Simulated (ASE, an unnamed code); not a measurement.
# Wurtzite SiC, size series (300 atoms): support functions against a reference, part 2 of 2

Wanted: errors and times of a linear-scaling basis for wurtzite SiC, size series (300 atoms). A setting counts as converged where the r.m.s. difference of forces stays under 1 % of the r.m.s. force.

unnamed code; Kohn-Sham DFT, PBE, PAW (set soft_2), plane waves.

The cell: 150 Si and 150 C. The Brillouin zone is sampled at Γ only, in a cell whose shortest periodic width is 13 Å.

So far. Step 2 (Plane-wave single point): Mean Löwdin charges: C -1.00, Si +1.08 e (they miss 1.0 % of the electrons, so they add up to more than the cell's charge).

## Step 3: Distances and neighbours (continued)

The surroundings of Si239, which bears the longest force, nearest first, numbered as they follow in the input and with coordinates relative to it.

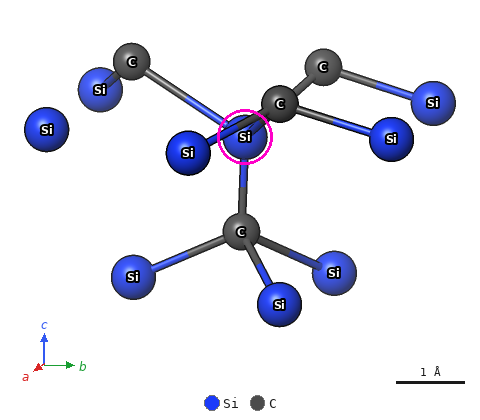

The atoms of the table, within 3.1 Å (arrows a, b, c point along x, y, z); some may hide others; the central atom is ringed.

| atom | x | y | z | distance (Å) | bonds | Löwdin charge (e) | Fx | Fy | Fz (eV/Å) |
| --- | --- | --- | --- | --- | --- | --- | --- | --- | --- |
| Si239 | 0.00 | 0.00 | 0.00 | 0.00 | 4 | 1.19 | -0.51 | 0.08 | 22.55 |
| C238 | -0.04 | -0.07 | -1.44 | 1.44 | 4 | -1.14 | -1.55 | 0.56 | -20.97 |
| C252 | 1.51 | 0.92 | 0.81 | 1.95 | 4 | -1.00 | -1.16 | -2.60 | 1.84 |
| C192 | -1.58 | 0.80 | 0.82 | 1.95 | 4 | -0.98 | -1.55 | -1.33 | 1.54 |
| C240 | -0.25 | -1.81 | 1.02 | 2.09 | 4 | -0.96 | 5.61 | 1.89 | -0.88 |
| Si237 | -0.04 | -1.73 | -2.20 | 2.80 | 4 | 1.11 | -4.26 | -1.52 | -1.18 |
| Si249 | 1.43 | 0.90 | -2.24 | 2.81 | 4 | 1.10 | 0.66 | -0.46 | 1.33 |
| Si189 | -1.61 | 0.96 | -2.29 | 2.96 | 4 | 1.02 | -1.17 | -1.66 | 2.09 |
| Si299 | 2.97 | -0.11 | 0.27 | 2.98 | 4 | 1.10 | 0.13 | 2.05 | 2.38 |
| Si251 | 1.47 | 2.63 | 0.34 | 3.03 | 4 | 1.10 | -2.03 | 1.31 | -1.52 |
| Si191 | -1.78 | 2.44 | 0.31 | 3.03 | 4 | 1.08 | 2.29 | 4.88 | 0.22 |
| Si167 | -1.58 | -2.63 | 0.33 | 3.09 | 4 | 1.09 | -2.17 | -3.24 | -1.73 |
| Si227 | 1.57 | -2.65 | 0.27 | 3.09 | 4 | 1.03 | -5.88 | -1.59 | -0.21 |

The column of bonds counts only the pairs C-Si within 2.28 Å; other neighbours, such as metal atoms beside each other in a compound, aren't counted, and periodic images can show an atom twice.

## Step 4: Support functions medium

The cell is solved in localised support functions. The level medium gives here a grid of 72×72×72 points and a radius of 3.44 Å.

This step: Kohn-Sham DFT, PBE, PAW (set soft_2), localised support functions (medium) (unnamed code).

input.yaml reads:

```yaml
crystal:
  lattice:
    - [15.38, 0.0, 0.0]
    - [-7.69, 13.31947, 0.0]
    - [0.0, 0.0, 15.144]
  atoms:
    [... the 300 atom lines of step 2 ...]
kpoints:
  mp_grid: { grid: [1, 1, 1] }
hamiltonian:
  xc: pbe
scf:
  occupations: { method: fixed }
  eigensolver: { kind: { support_functions: { accuracy: medium } } }
  max_iter: 150
output:
  forces: true
  eigenvalues: true
```

On the command line:

```console
$ dft run input.yaml --threads 32 --pin off --max-ram 92160MiB --backend cuda --events-out ev --progress --plain --runs-dir out --max-vram 78GiB
```

Numbers of over 12 decimals in the logs are rounded to 6 here.

Output:

```text
Warning: scf.eigensolver.kind.support_functions: disabling space-group detection — the functions' gradient is summed over unrotated k-points, so no spatial operation reduces the k-mesh or symmetrises the density; time reversal is kept, so that k and −k are solved as one point where they differ and the mesh holds both, and exact exchange and, on two spinor components, a DFT+U term hold to it where the run has them: [...]
settings of this run that can trade accuracy for cost: scf.eigensolver.kind.support_functions [...]
[...]
GPU FFT provider: cuFFT
GPU libraries: cuBLAS 13.8.1, cuFFT 12.4.0, cuSOLVER 12.3.2
[...]
Crystal: 300 atoms, lattice volume = 3102.301 Å³
Basis set: ecut = 420 eV, 60603 PW (Γ), exchange–correlation on 216×216×216 points (8 copies of the dense FFT grid, shifted against one another)
Bands: 720, of which v1, the nominal top of the filled ones, is band 600 counted from 1 (599 counted from 0)
Symmetry: 1 space group operations
k-points: 1
[...]
GPU buffer pool allocated for 1259712 grid points (all kernels)
Eigensolver: Support functions (medium, 72×72×72 points, laid for a spacing of at most 0.228497 Å, radius 3.441461 Å, 2 species' potentials softened for the grid, 2 wholly corrected for its errors in the mean over positions, 2 with the egg-box correction, energy correction by stochastic trace)
[...]
SCF iter   1: F=—  HF=-133122.788024 eV  |F-HF|=—  |Δ(HF+E_count)|=         —  Δρ=1.45e-1  dr2=8.16e2  ethr=1.00e-1
[...]
SCF iter   8: F=—  HF=-132992.093643 eV  |F-HF|=—  |Δ(HF+E_count)|=   1.55e-2  Δρ=2.91e-5  dr2=3.47e-5  ethr=2.16e-8  κ⁻¹=1.2e-6(r=6)
SCF iter   9: F=-132992.104173 eV  HF=-132992.104174 eV  |F-HF|=1.50e-6  |Δ(HF+E_count)|=   1.05e-2  Δρ=1.06e-5  dr2=3.65e-6  ethr=2.89e-9
SCF 1 converged in 9 iterations: F = -132992.214624 eV  dr2 = 3.65e-6
[...]
SCF converged after 9 iterations
Stability not checked: this state was not tested for a lower state beside it, because the mixer in use, unlike msr1, does not test its closes by its own steps (another_mixer; see scf.mixing.algorithm and scf.lower_state_search)
Free energy (F): -132992.214624 eV
[...]
Internal energy: -132992.214624 eV  (E = F + TS)
E sigma→0 (E₀):  -132992.214624 eV
Fermi energy:    9.941121 eV
[...]
Σ components = -132992.214624   (vs F -132992.214624, Δ=0.00e0)
--- Forces (eV/Å), atoms counted from 1 ---
[... 300 lines of forces left out ...]
  max |Σ_I F_I| component: 3.56e-2 eV/Å
--- Band table (eV) ---
[... left out ...]
```

Run time: 5.7 s. Hardware: 1 × NVIDIA GB200 with 32 threads of Arm Neoverse V2, shared host; peak memory 1.2 GiB; 16 s of CPU time.

That memory is the host's; the program planned up to 6.4 GiB on the GPU.

The program notes that the band table was not solved further than the SCF left it and it switched symmetry off.

Keys that differ from the reference: support_functions.accuracy = "medium" and scf.max_iter = 150.

Forces differ from the reference by 0.55 meV/Å r.m.s., 0.020 % of their size, well within a tolerance of 1 %; the energy by -1.8 meV/atom. The two runs also began from different starting densities, which bears on cycles and time.

## Step 5: What each setting buys

Each row is set against the plane-wave reference (Kohn-Sham DFT, PBE, PAW (set soft_2), plane waves; r.m.s. force component 2.76 eV/Å). Energies are set beside the reference only for runs with its functional, potentials and electron count. Times are for 1 × NVIDIA GB200 with 32 threads of Arm Neoverse V2, shared host. The reference's time includes the DOS and the stress, which some other runs skip.

| run | Δ force, r.m.s. (meV/Å) | share of r.m.s. force (%) | Δ energy (meV/atom) | Δ gap (eV) | cycles | time | host memory (GiB) | planned on the GPU (GiB) |
| --- | --- | --- | --- | --- | --- | --- | --- | --- |
| reference | - | - | - | - | 8 | 5.1 s | 1.6 | 10 |
| support functions medium | 0.547 | 0.0198 | -1.79 | 1.0e-4 | 9 | 5.7 s | 1.2 | 6.4 |

## Step 6: Outcome

- free energy per atom: -443.3056 eV/atom
- density: 3.219 g/cm³
- pressure: 10.01 GPa
- r.m.s. force component: 2.761 eV/Å
- gap (highest filled to lowest empty level): 1.832 eV
- wall time of the 2 DFT runs: 11 s

**Reading.** Against plane waves at 420 eV, the forces differ by 0.55 meV/Å (0.020 %) with support functions medium. Differences between support functions and plane waves include what basis error the plane-wave run still has.

Between filled and empty levels lie 1.83 eV at Γ alone; the mesh holds the band edges only if they fold onto it, so the gap at this level can be narrower or closed, while semilocal functionals tend to narrow gaps against experiment. With the cutoffs above, all C atoms have 4 and all Si atoms have 4 bonded neighbours.

What to keep in mind: The geometry was built by rule, was displaced at random and isn't relaxed at this level: its force components are 2.8 eV/Å r.m.s. The pressure of 10 GPa belongs to a cell and atoms that aren't relaxed at this level.

[Logs are printed without paths, hosts, clocks, repeated set-up lines and the standing remarks that a program may print on its own settings, such as how far it seeks lower states.]

[Hosts, paths, dates, database ids (printed as entryN), source tags and the programs' standing remarks are cut or masked in the printed files.]
